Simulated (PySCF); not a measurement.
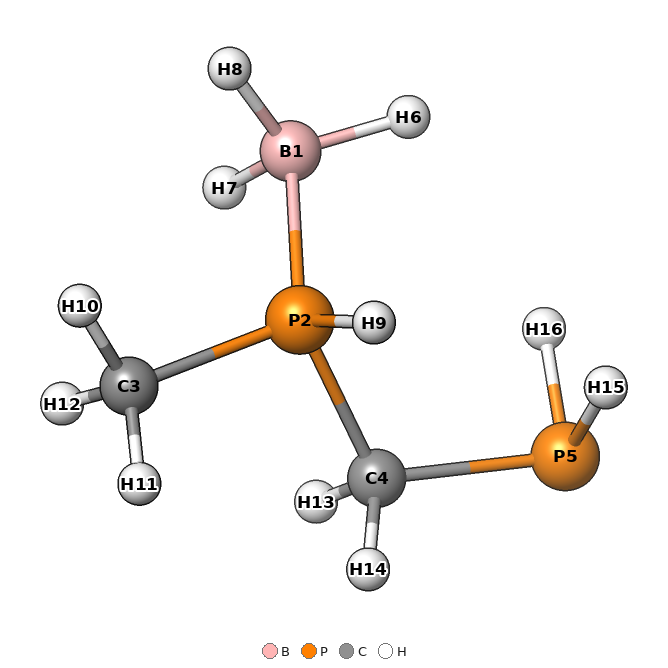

Computed geometry: GFN2-xTB optimisation. No frequency run is at hand to confirm it as a minimum. Electric field gradients from the ground-state density, PBE0/pcSseg-1 (PySCF 2.14.0), non-relativistic apart from any core potentials.

Give the largest field-gradient component, the quadrupole coupling constant and the asymmetry for 11B at B1 (Q = 40.59 mb).

| atom | V_zz (a.u.) | e²qQ/h (MHz) | η |
| --- | --- | --- | --- |
| B1 | 0.191 | 1.82 | 0.07 |

The geometry is semi-empirical. Around B, P such bond lengths and angles can be off by a tenth of an ångström or more and by several degrees, and values that hang on the shape move with them.

Timing: the PBE0/pcSseg-1 NMR shielding run behind this (16 atoms in its input) needed 22 s of wall time on one thread of Arm Neoverse V1, with a peak memory of 0.73 GiB. The host was shared with other jobs.
